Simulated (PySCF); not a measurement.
The calculation's input:

```
{"job": {"kind": "epr", "basis": "pcH-1"}, "charge": 0, "multiplicity": 2}
C      1.731600    -0.283500     0.532095
C      0.585658    -0.118393    -0.458606
C     -0.005186     1.311019    -0.338335
O      0.639022     2.325961    -0.488539
C     -1.363183     1.199841     0.042214
C     -1.790185    -0.134481     0.169531
O     -2.877878    -0.561836     0.485613
C     -0.581346    -1.052258    -0.229999
F     -0.912865    -1.749659    -1.360745
H      1.367980    -0.223791     1.556023
H      2.216122    -1.246731     0.387907
H      2.462708     0.506476     0.378236
H      0.949793    -0.221829    -1.485418
H     -2.002309     2.046508     0.222308
H     -0.424343    -1.789337     0.565803
```

Command:

```sh
OMP_NUM_THREADS=1 python probes_run.py task.json out
```

Geometry: GFN2-xTB.

Level of theory: UKS B3LYP, pcH-1 on C F H O, non-relativistic, mean-field spin-orbit, GIAO in PySCF.

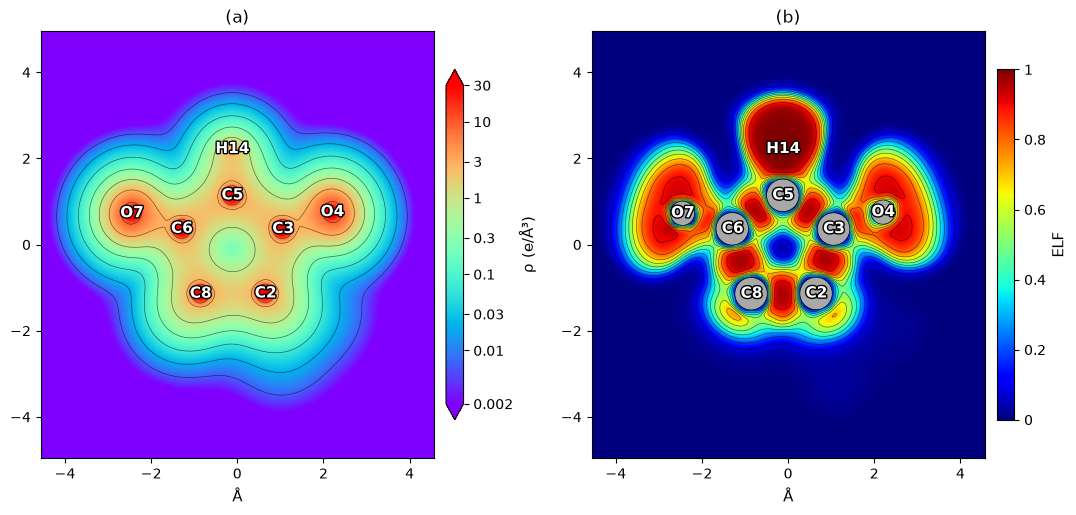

C6H6FO2 (doublet). (a) total electron density; (b) electron localisation function on the plane of atoms C5, C6 and O7. Grey discs cover the atomic cores in the ELF map.

Read the bonding off the picture.

Atoms in the plane: C, O and H. C–O (1.21 Å): the density is about 3.3 e/Å³ at the midpoint; the ELF peaks at about 0.85 between the atoms; a multiple bond. C–C (1.41 Å): ρ at the midpoint is about 2.1 e/Å³; the ELF peaks at about 0.95 between the atoms; localised, covalent bonding. C–H (1.08 Å): ρ is about 2.1 e/Å³ halfway; the ELF climbs to about 1 towards the hydrogen, as it does in any bond to H: an ordinary covalent bond to hydrogen. C–C (1.51 Å): the density is about 1.8 e/Å³ at the midpoint; the ELF peaks at about 0.95 between the atoms; a shared electron pair. C–C (1.57 Å): ρ at the midpoint is about 1.6 e/Å³; the ELF peaks at about 0.95 between the atoms; a covalent bond. The ELF also peaks beside O7 and O4, away from the bonds: non-bonding electrons, paired or unpaired.

The PySCF run behind this (15 atoms in its input) took 94 s on one thread of Arm Neoverse V2, with a peak memory of 1.1 GiB. The host was shared with other jobs, which can slow a run.
